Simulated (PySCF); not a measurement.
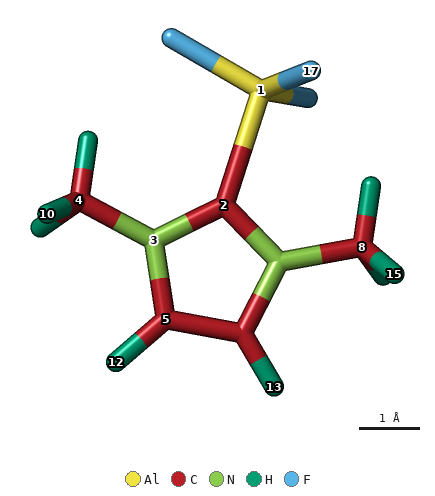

The input geometry (stick view, seen at a tilt; atoms are numbered from 1 in the order of the input). Sticks mark near contacts. Bond lengths as drawn: Al–C 2.06 Å, Al–F 1.58 to 1.76 Å, C–C 1.32 Å, C–H 1.03 to 1.21 Å and C–N 1.34 to 1.43 Å.

**C5H8AlF3N2: geometry relaxation**

- system: C5H8AlF3N2 (Al(IMe)F3)
- method: PBE0-D3(BJ)/def2-SVP geometry optimisation, gas phase (PySCF 2.14.0)

It belongs to a series of runs on one base structure; here: donor: NH3 to IMe.

## What the program printed
```
step   0  E = -845.76067959  max force = 0.117364
step   1  E = -845.78453158  max force = 0.079599
step   2  E = -845.79105040  max force = 0.027094
step   3  E = -845.79859389  max force = 0.014755
step   4  E = -845.79524931  max force = 0.037347
step   5  E = -845.79940388  max force = 0.015714
step   6  E = -845.80063550  max force = 0.002389
step   7  E = -845.80078735  max force = 0.001453
step   8  E = -845.80106100  max force = 0.003341
step   9  E = -845.80108915  max force = 0.005404
step  10  E = -845.80153940  max force = 0.003403
step  11  E = -845.80182281  max force = 0.002417
step  12  E = -845.80231901  max force = 0.002430
step  13  E = -845.80243566  max force = 0.001317
step  14  E = -845.80251416  max force = 0.000744
step  15  E = -845.80260609  max force = 0.000685
step  16  E = -845.80263668  max force = 0.000782
step  17  E = -845.80268665  max force = 0.000584
step  18  E = -845.80269161  max force = 0.000501
step  19  E = -845.80269590  max force = 0.000264
optimisation converged
```

## Trajectory as extended XYZ (Å, eV, eV/Å), 6 of the 20 frames kept, from step=0 to step=19
```
19
Properties=species:S:1:pos:R:3:forces:R:3 step=0 energy=-23014.32033
Al    0.1799   -0.1729   -2.2694   -4.0479   3.4553   0.2971
C     0.0011    0.0534   -0.2336    0.4270  -0.1979  -1.5261
N    -0.2544    1.0915    0.5716    1.3880  -0.5637   0.1664
C    -0.2767    2.4679    0.1736   -6.0351  -0.7440   1.3350
C    -0.2156    0.6453    1.8590   -0.8057   2.8545   2.1580
C    -0.0093   -0.6617    1.8499    0.3986  -0.9627  -0.7046
N     0.1670   -1.0239    0.5461   -0.2517   1.0628  -0.1013
C     0.4148   -2.3267    0.0320   -2.3666  -1.0284   2.0625
H    -1.3584    2.8420    0.5655    2.2503  -0.4125  -0.9706
H     0.3918    3.0866    0.6481    2.4076   1.3750   1.0718
H    -0.3418    2.4970   -0.8740    0.4111   0.2728  -1.9184
H    -0.3435    1.3278    2.7401   -0.0006  -0.6526  -0.9440
H    -0.0219   -1.3595    2.6239    0.1733  -1.1861   1.4629
H     0.4810   -2.2740   -1.0056    0.5340  -0.1077  -2.0770
H     1.2321   -2.8111    0.5266    1.0169  -0.2167   0.1716
H    -0.4999   -2.9342    0.2628    0.5597   0.1204  -0.2773
F     1.6531   -0.6849   -2.4998    3.3511  -1.4043  -0.6659
F    -0.1551    1.4458   -2.8740    0.3736  -1.3917   0.5701
F    -1.1071   -1.2148   -2.5581    0.2165  -0.2724  -0.1101
19
Properties=species:S:1:pos:R:3:forces:R:3 step=4 energy=-23015.26102
Al    0.1126   -0.0102   -2.2759   -0.1994  -0.1259  -0.0474
C     0.0127    0.0264   -0.2466   -0.0419  -0.2741   0.9735
N    -0.2203    1.0526    0.5807    0.1083   0.4406   0.2583
C    -0.3499    2.4206    0.1149   -0.5577   0.1320   0.4324
C    -0.2291    0.6286    1.8901   -0.3542   1.2165   0.9703
C    -0.0160   -0.7105    1.9331   -0.0699   1.0002  -1.3520
N     0.1272   -1.0145    0.5995    0.3434  -1.9204  -0.7902
C     0.3633   -2.3588    0.1213   -0.0627  -0.1609  -0.0032
H    -1.3324    2.8350    0.4316    0.4178  -0.1037  -0.1339
H     0.4636    3.0270    0.5222    0.0883   0.1631   0.1119
H    -0.2814    2.4087   -0.9772   -0.0646   0.0299  -0.1085
H    -0.3998    1.3285    2.7092    0.0193  -0.0279  -0.1092
H     0.0350   -1.4262    2.7442    0.0358  -0.0893   0.0011
H     0.5464   -2.3195   -0.9537    0.0439  -0.0554  -0.1527
H     1.2490   -2.7764    0.6134    0.0461  -0.1011   0.0483
H    -0.5162   -2.9893    0.3180    0.0619  -0.0369  -0.0269
F     1.6298   -0.6394   -2.6021    0.1248  -0.0639  -0.0178
F    -0.1320    1.5875   -2.7661    0.0325  -0.0523  -0.0318
F    -1.1253   -1.0766   -2.6720    0.0284   0.0295  -0.0221
19
Properties=species:S:1:pos:R:3:forces:R:3 step=8 energy=-23015.41917
Al    0.0674   -0.0727   -2.2678   -0.0192  -0.0128   0.0222
C     0.0279    0.0459   -0.2336    0.0237  -0.0292  -0.1057
N    -0.1923    1.0919    0.5857   -0.1013  -0.1070   0.1064
C    -0.3843    2.4611    0.1450   -0.0661   0.0590  -0.0118
C    -0.2267    0.6778    1.8990    0.0089  -0.0457  -0.0460
C    -0.0165   -0.6678    1.8870    0.0777  -0.0130   0.0537
N     0.1465   -1.0306    0.5703   -0.0104   0.1718   0.0448
C     0.4195   -2.3742    0.0951    0.0019  -0.0171  -0.0004
H    -1.3660    2.8340    0.4824    0.1168  -0.0667  -0.0469
H     0.4088    3.1022    0.5577   -0.0249  -0.0198  -0.0198
H    -0.3372    2.4752   -0.9524    0.0105  -0.0018   0.0073
H    -0.3934    1.3645    2.7248    0.0042  -0.0081  -0.0069
H     0.0457   -1.3840    2.7029   -0.0091   0.0187  -0.0150
H     0.7314   -2.3172   -0.9550    0.0256   0.0287   0.0077
H     1.2446   -2.8083    0.6762   -0.0242   0.0026   0.0216
H    -0.4733   -3.0080    0.1885   -0.0066   0.0250  -0.0277
F     1.5277   -0.8548   -2.5775    0.0148  -0.0104   0.0018
F    -0.0516    1.5190   -2.8141   -0.0080  -0.0057   0.0253
F    -1.2410   -1.0608   -2.6296   -0.0144   0.0317  -0.0107
19
Properties=species:S:1:pos:R:3:forces:R:3 step=11 energy=-23015.43990
Al    0.0241   -0.0887   -2.2650    0.0421  -0.0646   0.0203
C     0.0440    0.0384   -0.2311   -0.0482  -0.0564  -0.0157
N    -0.1944    1.0888    0.5772   -0.1243  -0.0693   0.0566
C    -0.4378    2.4421    0.1129   -0.0072   0.0274   0.0203
C    -0.2099    0.6916    1.8952    0.0445   0.0579   0.0034
C     0.0355   -0.6475    1.9025    0.0201   0.0143  -0.0240
N     0.1904   -1.0220    0.5892    0.0826   0.0523  -0.0181
C     0.4792   -2.3655    0.1212   -0.0321  -0.0250   0.0150
H    -1.4359    2.7761    0.4325    0.0248  -0.0237  -0.0206
H     0.3209    3.1219    0.5252    0.0048  -0.0007  -0.0010
H    -0.3739    2.4423   -0.9831    0.0202   0.0058  -0.0063
H    -0.3772    1.3881    2.7124   -0.0089  -0.0048   0.0002
H     0.1215   -1.3504    2.7268   -0.0024   0.0021   0.0000
H     0.9245   -2.2901   -0.8797    0.0155   0.0086  -0.0034
H     1.1970   -2.8438    0.8006   -0.0055   0.0099  -0.0006
H    -0.4414   -2.9643    0.0767   -0.0050   0.0054  -0.0176
F     1.4070   -0.9997   -2.5997   -0.0149   0.0211  -0.0017
F     0.0390    1.5128   -2.7966    0.0196   0.0071  -0.0042
F    -1.3756   -0.9367   -2.6326   -0.0256   0.0327  -0.0027
19
Properties=species:S:1:pos:R:3:forces:R:3 step=15 energy=-23015.46121
Al    0.0170   -0.1105   -2.2679   -0.0201   0.0004   0.0126
C     0.0140    0.0150   -0.2327    0.0176  -0.0139  -0.0091
N    -0.2355    1.0798    0.5544    0.0206  -0.0031   0.0220
C    -0.4882    2.4220    0.0628   -0.0176   0.0135  -0.0051
C    -0.1950    0.7234    1.8825    0.0048  -0.0014  -0.0127
C     0.0917   -0.6072    1.9181   -0.0127  -0.0073   0.0073
N     0.2165   -1.0163    0.6120   -0.0215   0.0352   0.0121
C     0.4957   -2.3730    0.1768    0.0287  -0.0008   0.0005
H    -1.5176    2.7266    0.3014    0.0170  -0.0131  -0.0179
H     0.2172    3.1256    0.5265   -0.0090  -0.0066   0.0046
H    -0.3342    2.4213   -1.0245    0.0038  -0.0006  -0.0032
H    -0.3636    1.4363    2.6851    0.0095   0.0013  -0.0040
H     0.2229   -1.2837    2.7582   -0.0059   0.0004   0.0001
H     0.9711   -2.3218   -0.8121   -0.0146  -0.0041  -0.0124
H     1.1793   -2.8513    0.8897   -0.0015   0.0026   0.0026
H    -0.4352   -2.9543    0.1118    0.0011   0.0012   0.0020
F     1.2891   -1.1758   -2.5823    0.0092  -0.0122   0.0010
F     0.2718    1.4755   -2.7873   -0.0166   0.0069   0.0075
F    -1.4799   -0.7383   -2.6882    0.0072   0.0016  -0.0081
19
Properties=species:S:1:pos:R:3:forces:R:3 step=19 energy=-23015.46365
Al    0.0103   -0.1478   -2.2649    0.0112  -0.0026  -0.0062
C     0.0194    0.0074   -0.2324   -0.0086   0.0038   0.0050
N    -0.2203    1.0905    0.5332   -0.0024   0.0003  -0.0136
C    -0.4833    2.4199    0.0115   -0.0034  -0.0075  -0.0008
C    -0.1851    0.7605    1.8674    0.0032   0.0023   0.0117
C     0.0878   -0.5719    1.9310    0.0004   0.0008   0.0025
N     0.2114   -1.0078    0.6336    0.0055  -0.0058  -0.0065
C     0.4943   -2.3732    0.2282   -0.0117   0.0057  -0.0001
H    -1.5395    2.6847    0.1629    0.0014   0.0018   0.0006
H     0.1545    3.1509    0.5262    0.0014   0.0019   0.0006
H    -0.2487    2.4168   -1.0614   -0.0023   0.0000  -0.0025
H    -0.3440    1.4920    2.6551   -0.0017   0.0005  -0.0004
H     0.2103   -1.2328    2.7846    0.0048   0.0004   0.0023
H     0.9177   -2.3462   -0.7850    0.0031  -0.0006  -0.0019
H     1.2228   -2.8161    0.9193    0.0033  -0.0003   0.0006
H    -0.4276   -2.9724    0.2309    0.0031  -0.0009   0.0022
F     1.2662   -1.2372   -2.5657   -0.0059   0.0062   0.0002
F     0.2842    1.4305   -2.8000    0.0027  -0.0029  -0.0040
F    -1.4934   -0.7544   -2.6898   -0.0041  -0.0032   0.0102
```

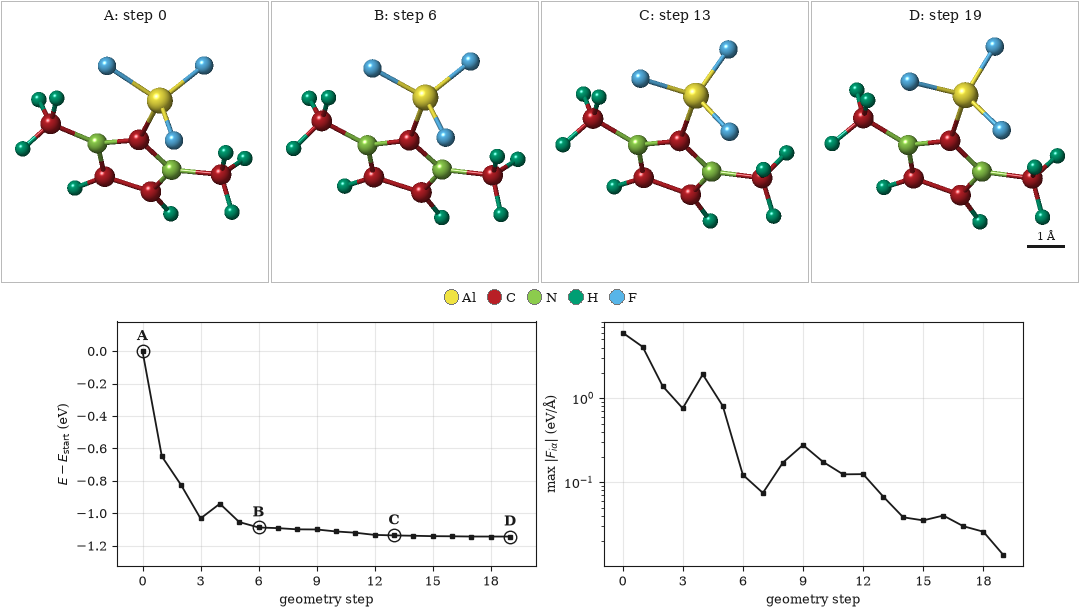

Frames of the relaxation (ball-and-stick view, seen at a tilt) above the curves, on which the letters mark them (steps are counted from 0).

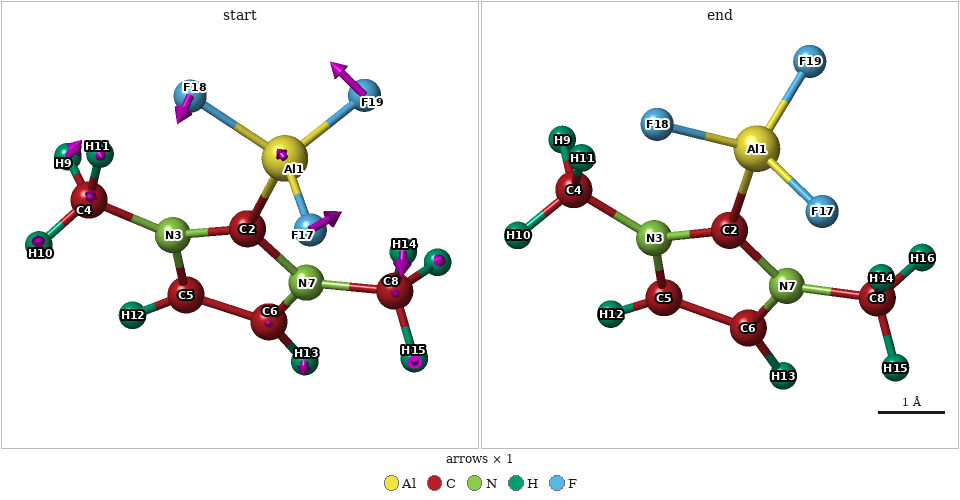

Before (left) and after (right) the relaxation, at one scale (ball-and-stick view, seen at a tilt). The pink arrows give the displacements, at true length. Over 19 geometry steps the energy falls by 1.143 eV. The largest force component goes from 6 to 0.014 eV/Å. The largest move after the best rigid fit is that of F19, 0.74 Å. By element the largest moves are F 0.74 Å, H 0.44 Å, Al 0.21 Å, C 0.20 Å, N 0.05 Å. Among the contacts that change: Al1–F17 1.577 → 1.690 Å, C4–H9 1.210 → 1.099 Å, Al1–F18 1.760 → 1.689 Å, C4–H10 1.027 → 1.098 Å. Among the angles that change: H10–C4–H11 119.0° → 109.6°, N3–C4–H9 102.8° → 110.2°, Al1–C2–N7 118.5° → 125.7°. (Atoms are counted from 1 in the order of the input.)

The run was set up as follows.

## The input
```
{"job": {"xc": "PBE0", "basis": "def2-SVP", "d3": "d3bj", "grid": 1, "maxiter": 40, "shake": 0.03, "kind": "geom"}, "charge": 0, "multiplicity": 1}
Al     0.179890    -0.172880    -2.269430
C      0.001110     0.053360    -0.233610
N     -0.254370     1.091470     0.571570
C     -0.276750     2.467900     0.173550
C     -0.215620     0.645280     1.859010
C     -0.009270    -0.661690     1.849890
N      0.167000    -1.023880     0.546060
C      0.414850    -2.326740     0.031970
H     -1.358380     2.842040     0.565510
H      0.391850     3.086600     0.648140
H     -0.341800     2.496980    -0.874050
H     -0.343520     1.327830     2.740070
H     -0.021940    -1.359510     2.623950
H      0.481050    -2.274020    -1.005600
H      1.232120    -2.811130     0.526640
H     -0.499860    -2.934220     0.262830
F      1.653100    -0.684950    -2.499750
F     -0.155090     1.445830    -2.874010
F     -1.107120    -1.214820    -2.558130
```

The first line tells a small driver script what to run in PySCF; the rest is the geometry in Å.

Launched with:
```bash
OMP_NUM_THREADS=2 python <driver script> task.json out
```

## Results in brief

```json
{"quantity": "outcome", "value": "converged"}
{"quantity": "total energy", "value": "−845.802696 hartree"}
{"quantity": "dipole moment", "value": "9.15 D"}
{"quantity": "point group", "value": "C1"}
{"quantity": "hardware", "value": "2 CPU threads, shared host"}
{"quantity": "wall time", "value": "4.7 min (CPU time 12 min)"}
{"quantity": "peak memory", "value": "1 GiB"}
```

Hardware: 2 threads of Intel Xeon 6975P-C. The machine was shared with other jobs.
